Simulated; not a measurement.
## Stack of 1T-TiSeTe under TaGe2P4, shifted by two thirds of the diagonal in a perpendicular field

Aim: how the stack of 1T-TiSeTe under TaGe2P4, shifted by two thirds of the diagonal screens a field along its normal, and what the field does to its bands. A positive field points along +c.

Program: an electronic-structure code. Level of theory: plane-wave DFT, PBEsol-D3(BJ), built-in PAW. Results are calculated unless marked as measured.

### Step 1. The structure

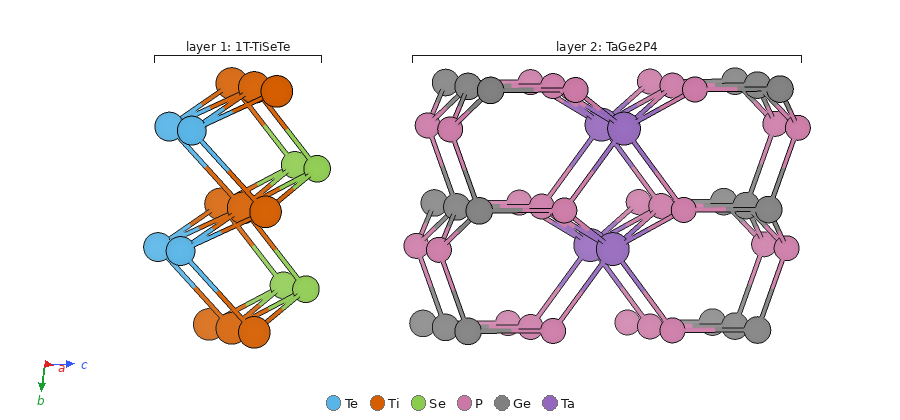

Start, viewed from the side, with the c axis across the page; tellurium blue, titanium orange, selenium green, phosphorus pink, germanium grey, tantalum purple. 2×2×1 cells are drawn. Some periodic images of atoms are drawn too.

The cell holds 10 atoms: 1 Te, 1 Ti, 1 Se, 4 P, 2 Ge and 1 Ta. Cell: a = 3.612 Å, b = 3.612 Å, c = 62.379 Å, α = 90.0°, β = 90.0°, γ = 120.0°. Regions: layer 1: 1T-TiSeTe, 3 atoms (1 Te, 1 Ti and 1 Se); layer 2: TaGe2P4, 7 atoms (4 P, 2 Ge and 1 Ta). Vacuum lies along c.

### Step 2. Relaxing the slab

The starting cell is a guess, so the in-plane lattice and the atoms are relaxed first, with the slab cut off from its images along the normal.

input.yaml

```yaml
crystal:
  lattice:
    - [3.6125, 0.0, 0.0]
    - [-1.80625, 3.1285167712, 0.0]
    - [0.0, 0.0, 62.3793623973]
  atoms:
    - { symbol: Te, position: [0.6666666667, 0.3333333333, 0.3743225179] }
    - { symbol: Ti, position: [0.0, 0.0, 0.4048946862] }
    - { symbol: Se, position: [0.3333333333, 0.6666666667, 0.4309760254] }
    - { symbol: P, position: [0.6666666667, 0.3333333333, 0.4814734957] }
    - { symbol: Ge, position: [0.0, 0.0, 0.4935539219] }
    - { symbol: P, position: [0.0, 0.0, 0.5288219964] }
    - { symbol: Ta, position: [0.6666666667, 0.3333333333, 0.5535754888], spin: 1.0 }
    - { symbol: P, position: [0.0, 0.0, 0.5783289813] }
    - { symbol: Ge, position: [0.0, 0.0, 0.6135970558] }
    - { symbol: P, position: [0.6666666667, 0.3333333333, 0.6256774821] }
  periodic: [true, true, false]
magnetization:
  spin_polarized: true
kpoints:
  mp_grid: { grid: [12, 12, 1] }
hamiltonian:
  xc: pbesol
  dispersion: d3bj
scf:
  occupations: { method: fermi_dirac, width: 0.05 }
  convergence: { dr2_threshold: 1.0e-09 }
relax:
  f_tol: 0.004
  max_steps: 90
  cell: {}
output:
  write_potential: true
  write_density: true
  volumetric_format: npy
```

Run with:

```bash
> dft run input.yaml --threads 4 --pin off --max-ram 12288MiB --backend cpu --events-out ev --progress --plain --runs-dir out
```

Numbers of over 12 decimals in the logs are rounded to 6 here.

What it wrote:

```text
Warning: relax.cell: scf.convergence.dr2_threshold = 1e-9 eV is looser than the 1.51646198327e-10 eV advised for a relaxation that steers and ends on the stress (1e-10 eV for each atom of the cell: 10, times the square of relax.cell.stress_2d_tol = 0.05 N/m over 25.7 Å (the atoms' height at the walk's start and 5 Å past either face), 1.947e-2 GPa, over a crystal's default 0.05). What an SCF threshold leaves in a stress goes as its square root, and in the free energy as the threshold itself, and one threshold admits the most on a small cell: [figures from the program's tests cut] Set scf.convergence.dr2_threshold to 1.51646198327e-10 eV or tighter. [rest of the remark cut]
Engine: dft, x86_64-unknown-linux-gnu
Pseudopotentials: kind: paw
Pseudopotential: Te, paw, valence charge 16, recommended cutoff 420 eV (normal), Te.paw
Pseudopotential: Ti, paw, valence charge 12, recommended cutoff 420 eV (normal), Ti.paw
Pseudopotential: Se, paw, valence charge 16, recommended cutoff 420 eV (normal), Se.paw
Pseudopotential: P, paw, valence charge 5, recommended cutoff 420 eV (normal), P.paw
Pseudopotential: Ge, paw, valence charge 14, recommended cutoff 420 eV (normal), Ge.paw
Pseudopotential: Ta, paw, valence charge 13, recommended cutoff 420 eV (normal), Ta.paw
Functional definition: PBEsol
  exchange = pbesol_x
  correlation = pbesol_c
Crystal: 10 atoms, lattice volume = 704.997 Å³
Basis set: ecut = 420 eV, 13613 PW (Γ), exchange–correlation on 50×50×864 points (8 copies of the dense FFT grid, shifted against one another)
Bands: 64, of which v1, the nominal top of the filled ones, is band 53 counted from 1 (52 counted from 0)
Symmetry: 6 space group operations
Space group: P3m1 (ITA 156), of the structure as read, at distance tolerance 8.9e-5 Å
Magnetic group: BNS 156.49 (UNI 1279), of the structure as read, at distance tolerance 8.9e-5 Å
k-points: 19 of 144 (time reversal used)
Non-local potential: Te, projectors of the file, l = 0: 2, l = 1: 2, l = 2: 2, l = 3: 2
Non-local potential: Ti, projectors of the file, l = 0: 3, l = 1: 2, l = 2: 3, l = 3: 1
Non-local potential: Se, projectors of the file, l = 0: 2, l = 1: 2, l = 2: 3, l = 3: 1
Non-local potential: P, projectors of the file, l = 0: 2, l = 1: 2, l = 2: 2
Non-local potential: Ge, projectors of the file, l = 0: 2, l = 1: 2, l = 2: 3, l = 3: 1
Non-local potential: Ta, projectors of the file, l = 0: 3, l = 1: 2, l = 2: 2, l = 3: 1
PAW form: soft (Blöchl's): semilocal exchange-correlation on the pseudo side does not see the compensation charge
PAW frozen core: Te, regenerated for the run's functional, and the local potential with it (the file was generated under x = pbe(κ = 0.804, μ = 0.219515), c = pbe(β = 0.066725))
PAW frozen core: Ti, regenerated for the run's functional, and the local potential with it (the file was generated under x = pbe(κ = 0.804, μ = 0.219515), c = pbe(β = 0.066725))
PAW frozen core: Se, regenerated for the run's functional, and the local potential with it (the file was generated under x = pbe(κ = 0.804, μ = 0.219515), c = pbe(β = 0.066725))
PAW frozen core: P, regenerated for the run's functional, and the local potential with it (the file was generated under x = pbe(κ = 0.804, μ = 0.219515), c = pbe(β = 0.066725))
PAW frozen core: Ge, regenerated for the run's functional, and the local potential with it (the file was generated under x = pbe(κ = 0.804, μ = 0.219515), c = pbe(β = 0.066725))
PAW frozen core: Ta, regenerated for the run's functional, and the local potential with it (the file was generated under x = pbe(κ = 0.804, μ = 0.219515), c = pbe(β = 0.066725))
PAW one-centre angular grid: Te, 590 points (default); XC on 64 Gauss nodes
PAW one-centre angular grid: Ti, 590 points (default); XC on 64 Gauss nodes
PAW one-centre angular grid: Se, 590 points (default); XC on 64 Gauss nodes
PAW one-centre angular grid: P, 110 points (default); XC on 64 Gauss nodes
PAW one-centre angular grid: Ge, 590 points (default); XC on 64 Gauss nodes
PAW one-centre angular grid: Ta, 590 points (default); XC on 64 Gauss nodes
Starting moments: Σ|m| = 1 μB on 1 of 10 sites
Initial wavefunctions: pseudopotential atomic-orbital guess
Functional: x = pbesol(κ = 0.804, μ = 0.123457), c = pbesol(β = 0.046)
SCF iter   1: F=—  HF=-36080.668763 eV  |F-HF|=—  |Δ(HF+E_count)|=         —  Δρ=1.28e-2 (↑1.28e-2 ↓1.24e-2)  dr2=1.49e1  dr2_m=4.19e-2  M=0.474 μB ∫|m|=0.612 μB  β_m=0.30  ethr=3.10e-3  ⟨swp⟩=12.9  Hψ=14417  notcnv=0  defer=11
Mixer restart at iter 1: flushing history
preconditioner: auto → LDOS  [metal: Δε(μ)=0.051 eV  Ē_g=7.735 eV  σ=0.050 eV  W_gap=0.24  n_scr=38 (ndim 8)  ℏωp=9.8 eV  f_vac=0.683  D(μ)=2.70/eV (n_scr^D=16)]
spin=Collinear: LDOS preconditioning applied to the charge; magnetization (m = ρ↑ − ρ↓) channel mixes plain (no charge-response kernel on spin).
SCF iter   2: F=—  HF=-36079.375309 eV  |F-HF|=—  |Δ(HF+E_count)|=    1.29e0  Δρ=8.29e-3 (↑8.29e-3 ↓7.86e-3)  dr2=4.87e0  dr2_m=2.27e-2  M=0.479 μB ∫|m|=0.591 μB  β_m=0.47  ethr=3.10e-3  ⟨swp⟩=3.2  Hψ=3944  notcnv=0  defer=111
SCF iter   3: F=—  HF=-36079.003164 eV  |F-HF|=—  |Δ(HF+E_count)|=   3.72e-1  Δρ=2.50e-3 (↑2.50e-3 ↓2.21e-3)  dr2=1.16e-1  dr2_m=5.58e-3  M=0.398 μB ∫|m|=0.494 μB  β_m=0.57  ethr=3.10e-3  ⟨swp⟩=3.1  Hψ=3919  notcnv=0  defer=111
SCF iter   4: F=—  HF=-36079.050957 eV  |F-HF|=—  |Δ(HF+E_count)|=         —  Δρ=1.56e-3 (↑1.56e-3 ↓1.28e-3)  dr2=7.05e-2  dr2_m=8.91e-3  M=0.194 μB ∫|m|=0.267 μB  β_m=0.57  ethr=1.10e-4  ⟨swp⟩=4.1  Hψ=6095  notcnv=0  defer=65
SCF iter   5: F=—  HF=-36079.051301 eV  |F-HF|=—  |Δ(HF+E_count)|=   3.44e-4  Δρ=7.59e-4 (↑7.59e-4 ↓6.93e-4)  dr2=1.12e-2  dr2_m=2.98e-3  M=0.147 μB ∫|m|=0.196 μB  β_m=0.76  ethr=6.72e-5  ⟨swp⟩=2.4  Hψ=3563  notcnv=0  defer=61
SCF iter   6: F=—  HF=-36079.053756 eV  |F-HF|=—  |Δ(HF+E_count)|=   2.46e-3  Δρ=3.49e-4 (↑3.49e-4 ↓3.39e-4)  dr2=3.19e-3  dr2_m=5.36e-4  M=0.081 μB ∫|m|=0.105 μB  β_m=0.71  ethr=1.06e-5  ⟨swp⟩=3.0  Hψ=5173  notcnv=0  defer=61
SCF iter   7: F=—  HF=-36079.053710 eV  |F-HF|=—  |Δ(HF+E_count)|=   4.64e-5  Δρ=2.01e-4 (↑1.75e-4 ↓2.01e-4)  dr2=5.42e-4  dr2_m=2.01e-4  M=0.053 μB ∫|m|=0.067 μB  β_m=0.79  ethr=3.04e-6  ⟨swp⟩=3.0  Hψ=4978  notcnv=0  defer=61
SCF iter   8: F=—  HF=-36079.054013 eV  |F-HF|=—  |Δ(HF+E_count)|=   3.03e-4  Δρ=8.81e-5 (↑8.73e-5 ↓8.81e-5)  dr2=9.74e-5  dr2_m=3.96e-5  M=0.023 μB ∫|m|=0.029 μB  β_m=0.79  ethr=5.16e-7  ⟨swp⟩=3.0  Hψ=5135  notcnv=0  defer=61
[...]
eigensolver tolerance schedule: the retry pair's looser diagonalisation over-reported the residual by 863.03 of it (diagonalisation noise at 0.16 of the residual, at the tolerance the schedule requests for it); recorded, not acted on — ethr = c·dr2/N_el stays at c = 1.0e-1
preconditioner: auto → LDOS  [metal: Δε(μ)=0.093 eV  Ē_g=7.611 eV  σ=0.050 eV  W_gap=0.41  n_scr=34 (ndim 8)  ℏωp=10.0 eV  f_vac=0.691  D(μ)=3.18/eV (n_scr^D=18)]
spin=Collinear: LDOS preconditioning applied to the charge; magnetization (m = ρ↑ − ρ↓) channel mixes plain (no charge-response kernel on spin).
SCF iter   2: F=—  HF=-36080.829055 eV  |F-HF|=—  |Δ(HF+E_count)|=   2.08e-4  Δρ=5.31e-6 (↑5.31e-6 ↓5.31e-6)  dr2=2.40e-7  dr2_m=6.79e-12  M=0.000 μB ∫|m|=0.000 μB  β_m=0.52  ethr=5.73e-10  ⟨swp⟩=4.9  Hψ=7507  notcnv=0
SCF iter   3: F=—  HF=-36080.829055 eV  |F-HF|=—  |Δ(HF+E_count)|=   1.04e-7  Δρ=2.08e-6 (↑2.08e-6 ↓2.08e-6)  dr2=3.08e-8  dr2_m=3.03e-12  M=0.000 μB ∫|m|=0.000 μB  β_m=0.58  ethr=2.28e-10  ⟨swp⟩=3.0  Hψ=4594  notcnv=0
SCF iter   4: F=—  HF=-36080.829055 eV  |F-HF|=—  |Δ(HF+E_count)|=   3.86e-8  Δρ=3.98e-7 (↑3.98e-7 ↓3.95e-7)  dr2=7.24e-9  dr2_m=1.02e-12  M=0.000 μB ∫|m|=0.000 μB  β_m=0.55  ethr=2.93e-11  ⟨swp⟩=2.7  Hψ=4815  notcnv=0
SCF iter   5: F=—  HF=-36080.829055 eV  |F-HF|=—  |Δ(HF+E_count)|=   3.45e-9  Δρ=1.37e-7 (↑1.37e-7 ↓1.33e-7)  dr2=4.68e-9  dr2_m=3.44e-13  M=0.000 μB ∫|m|=0.000 μB  β_m=0.60  ethr=6.90e-12  ⟨swp⟩=2.9  Hψ=4453  notcnv=0
SCF iter   6: F=-36080.829055 eV  HF=-36080.829055 eV  |F-HF|=3.35e-10  |Δ(HF+E_count)|=   2.47e-9  Δρ=6.38e-8 (↑6.38e-8 ↓6.21e-8)  dr2=9.84e-10  dr2_m=1.92e-13  M=0.000 μB ∫|m|=0.000 μB  ethr=1.00e-12  ⟨swp⟩=15.7  Hψ=19838  notcnv=0
the starting moments were not kept: the SCF closed with an absolute magnetisation of 1.6e-6 μB, where they sum to 1 μB in size (1 site). That is at most 0.1 of that sum. Measured as dr2_m measures the in/out step, that magnetisation stands 2.6e-13 eV from none, at or under the dr2_threshold of 1.0e-9 eV: it is no larger than a step whose dr2_m would equal this threshold.
SCF 8 converged in 6 iterations: F = -36080.829055 eV  dr2 = 9.84e-10
relax step   8: F+E_penalty+E_count = -36080.82905529 eV  Δ(F+E_penalty+E_count) = +1.702e-3 eV  max|allowed force component| = 3.234e-3 eV/Å  Δτ_max = 0.0000 Å  P = -0.012 N/m  Ω = 669.635 Å³  fix = [c, alpha, beta]  reactions: c -0.000 N/m  stress off target by 1.16e-2 N/m on what of the cell is left free  SCF on the basis re-selected at this cell (its energy is not comparable with the rows above)  (6 SCF iters)
basis re-selected at this cell: Δ(F+E_penalty+E_count) = +1.702e-3 eV, ΔP = -0.013 N/m vs the last step (what re-selecting the basis moved, of the pressure what is left beyond the Pulay correction that the steps carried, after the strain that the cell walked since its last selection, with what the two solves' SCF thresholds leave and, on support functions, any second-order correction that the steps lacked; it is no measure of the basis error at this ecutwfc). The dense FFT grid was sized anew with the basis: this SCF ran on 24×24×432 points, the steps before it on 25×25×432, so part of this shift can come from that change (see relax.cell in the input reference). [rest of the remark cut]
WARN: The output density's exchange-correlation potential varies sharply where the density is thin. Do not read a vacuum level from v_tot or v_xc, or from such a field of the output density. On a cell that repeats whose density bears no net charge and no dipole along the vacuum's axis use v_es (v_loc + v_h of the components); under efield.dipole_correction with no amplitude use v_es + v_field, which holds any externa [...]
SCF converged after 6 iterations
Magnetization: 0.0000 μB (52.5000 up, 52.5000 down)
Absolute magnetization: 0.0000 μB (∫|ρ↑−ρ↓|, with the PAW one-centre terms)
Spin contamination: 0.0000 ħ² per cell (⟨S²⟩ above its minimum at these occupations)
Per-site moments (μB) at R_I (Å): [(1.1361369962157418e-9, 1.136497), (-2.769688635532054e-8, 1.031040), (6.999967134559723e-9, 1.031040), (3.930425931607294e-9, 0.949669), (1.590028734312821e-8, 0.949669), (-7.099188338806454e-8, 0.949961), (6.352585026558137e-7, 1.025133), (-6.160663932667159e-8, 0.951752), (1.926250775559645e-8, 0.949949), (1.0052581382227152e-8, 0.949949)]
Free energy (F): -36080.829055 eV
Harris-Foulkes:  -36080.829055 eV  (|F-HF|=3.35e-10)
Internal energy: -36080.802184 eV  (E = F + TS)
E sigma→0 (E₀):  -36080.815619 eV
Entropy (-TS):   -0.026872 eV (-2.687 meV/atom)
Fermi energy:    -5.138963 eV
--- Per-component energies (eV) ---
  E_band       = -2777.144755
  E_kinetic    = 1449.395911
  E_local      = -909751.654737  (includes V_loc(G=0)·N_el)
  E_nonlocal   = 106.050528
  E_hartree    = 453716.339524
  E_xc         = -938.337905
  E_vxc        = -905.036301  (∫ρ·V_xc dr)
  E_paw        = -21924.543662  (= ΣΔE_a)
  E_vpaw       = -1108.580391  (= ΣTr[D̂ρ^β])
  E_aug_tail   = 0.000062  (compensation charges beyond the density's cutoff)
  E_ewald      = 441261.638589
  E_disp       = -3.447048  (pairwise vdW)
  E_core_change = 3.756553  (= ΣΔE_core)
  E_smearing   = -0.026872  (= −TS)
  E_closure    = 0.000000  (closes the sum)
  Σ components = -36080.829055   (vs F -36080.829055, Δ=0.00e0)
--- Forces (eV/Å), atoms counted from 1 ---
  atom   1  Te     0.00000000     0.00000000     0.00075956
  atom   2  Ti     0.00000000    -0.00000000    -0.00028221
  atom   3  Se     0.00000000    -0.00000000    -0.00008002
  atom   4  P      0.00000000    -0.00000000    -0.00016210
  atom   5  Ge     0.00000000     0.00000000     0.00184341
  atom   6  P      0.00000000    -0.00000000    -0.00323433
  atom   7  Ta     0.00000000    -0.00000000     0.00072275
  atom   8  P     -0.00000000    -0.00000000     0.00170863
  atom   9  Ge     0.00000000     0.00000000    -0.00039678
  atom  10  P      0.00000000    -0.00000000    -0.00087872
  max |Σ_I F_I| component: 1.79e-7 eV/Å
--- 2D stress c σ (N/m, compression-positive) ---
       -0.011587       0.000000      -0.000000
        0.000000      -0.011587       0.000000
       -0.000000       0.000000      -0.000000
  P = ½ c Tr σ = -0.0116 N/m
--- Band table (eV; the first three rows and the last of 38) ---
  k-point 0 ↑: bands = [... 49 lower, -5.4249, -4.7587, -4.5927, -4.5927, -3.8852, -3.8852, -3.7617, -2.4134, ... 7 higher]
  k-point 1 ↑: bands = [... 49 lower, -5.5741, -5.1055, -4.8372, -4.7226, -4.2993, -3.6863, -3.4385, -2.2626, ... 7 higher]
  k-point 2 ↑: bands = [... 49 lower, -5.9779, -5.7233, -5.2114, -4.8595, -4.5470, -3.5849, -3.4791, -2.6604, ... 7 higher]
  k-point 18 ↓: bands = [... 49 lower, -7.2815, -6.7366, -5.9739, -4.2744, -3.9068, -3.8299, -3.6950, -3.5378, ... 7 higher]
  the weakly bound empty levels are not read free of the cell's end (no_gap_told)
--- Relaxed structure (7 steps of the walk, 7 accepted, 1 SCFs on fresh bases) ---
  F+E_penalty+E_count = -36080.82905529 eV   max|allowed force component| = 3.234e-3 eV/Å   (the final SCF, on the basis selected at the relaxed cell)
  cell:  # Å, volume = 669.6350 Å³
    - [3.520735, 0, 0]
    - [-1.760367, 3.049046, 0]
    - [0, 0, 62.3793623973]
  atoms:
    - { symbol: Te, position: [0.666667, 0.333333, 0.381044] }
    - { symbol: Ti, position: [-2.220446049702677e-17, -7.401486830726667e-18, 0.410859] }
    - { symbol: Se, position: [0.333333, 0.666667, 0.434176] }
    - { symbol: P, position: [0.666667, 0.333333, 0.474094] }
    - { symbol: Ge, position: [-2.2204460497026772e-17, -7.401486830726673e-18, 0.491422] }
    - { symbol: P, position: [-2.2204460497026775e-17, -7.401486830726679e-18, 0.528340] }
    - { symbol: Ta, position: [0.666667, 0.333333, 0.551261] }
    - { symbol: P, position: [-2.2204460497026775e-17, -7.401486830726676e-18, 0.574233] }
    - { symbol: Ge, position: [-2.2204460497026772e-17, -7.401486830726673e-18, 0.611220] }
    - { symbol: P, position: [0.666667, 0.333333, 0.628572] }
```

The job ended after 5.5 min (4 threads of Intel Xeon Platinum 8488C (Sapphire Rapids), shared host; peak memory 2.3 GiB; 21 min of CPU time).

The steps of the relaxation:

| step | energy less that of the first step (eV) | largest force component (eV/Å) | volume (Å³) |
| --- | --- | --- | --- |
| 1 | 0.0000 | 3.3437 | 705.00 |
| 2 | -1.5633 | 0.6728 | 682.32 |
| 3 | -1.7363 | 0.2054 | 669.37 |
| 4 | -1.7743 | 0.0755 | 668.48 |
| 5 | -1.7764 | 0.0300 | 669.47 |
| 6 | -1.7767 | 0.0126 | 669.78 |
| 7 | -1.7767 | 0.0031 | 669.64 |
| 8* | -1.7750 | 0.0032 | 669.64 |

Relaxation steps marked * repeat the geometry before them on a plane-wave basis chosen anew for their cell, so energy and pressure can jump there.

The run keeps the 6 symmetry operations that it works with, so distortions that break them were not tested.

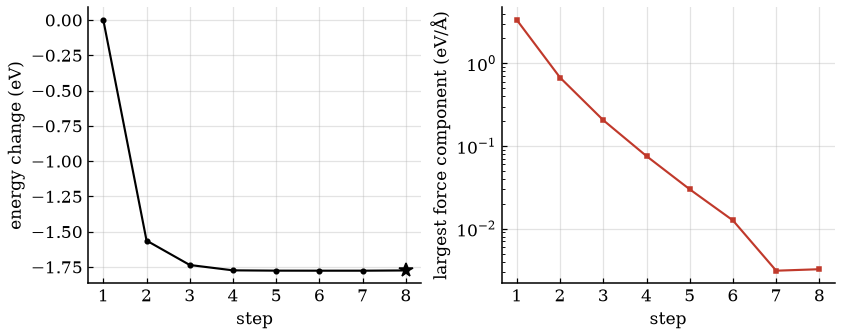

Energy and largest force along the relaxation. Stars mark steps on a basis chosen anew.

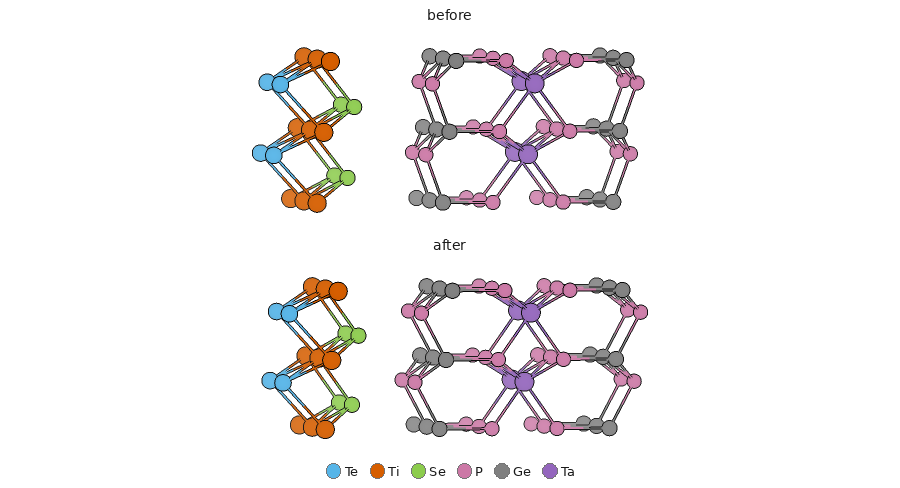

Before and after, at one scale.

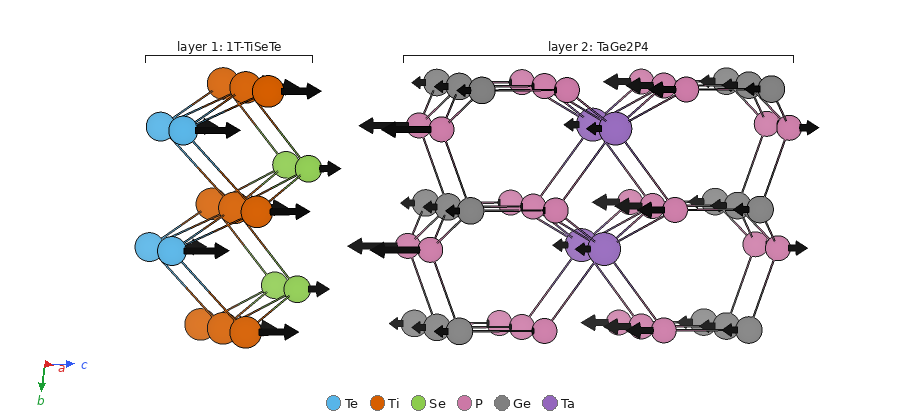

Displacements in the relaxation, exaggerated, measured against the changing cell; the longest in the cell stands for 0.46 Å. 2×2×1 cells are drawn. Some periodic images of atoms are drawn too.

| cell as run | before | after | change |
| --- | --- | --- | --- |
| a (Å) | 3.612 | 3.521 | -2.5 % |
| b (Å) | 3.612 | 3.521 | -2.5 % |

The atoms that moved most (Å, along periodic axes as changes of fractional coordinates times the final cell, across vacuum about the mean position):

| atom | dx | dy | dz | length |
| --- | --- | --- | --- | --- |
| P4 | 0.000 | 0.000 | -0.460 | 0.460 |
| Te1 | 0.000 | 0.000 | 0.419 | 0.419 |
| Ti2 | 0.000 | 0.000 | 0.372 | 0.372 |
| P8 | 0.000 | 0.000 | -0.256 | 0.256 |
| Se3 | 0.000 | 0.000 | 0.200 | 0.200 |
| P10 | 0.000 | 0.000 | 0.181 | 0.181 |
| Ge9 | 0.000 | 0.000 | -0.148 | 0.148 |
| Ta7 | 0.000 | 0.000 | -0.144 | 0.144 |

Numbers from this step:

```
energy at zero smearing : -36080.8156 eV
```

The lattice constant a goes from 3.612 to 3.521 Å.

[end of part 1 of 4]

[Logs are printed without paths, hosts, clocks, repeated set-up lines and the standing remarks that a program may print on its own settings, such as how far it seeks lower states.]

[Hosts, paths, dates, database ids (printed as entryN), source tags and the programs' standing remarks are cut or masked in the printed files.]

[Maps of the electrostatic potential energy from the program leave out the sawtooth potential of an applied field or a dipole correction, so their vacuum need not be flat; planar profiles and work functions include it.]
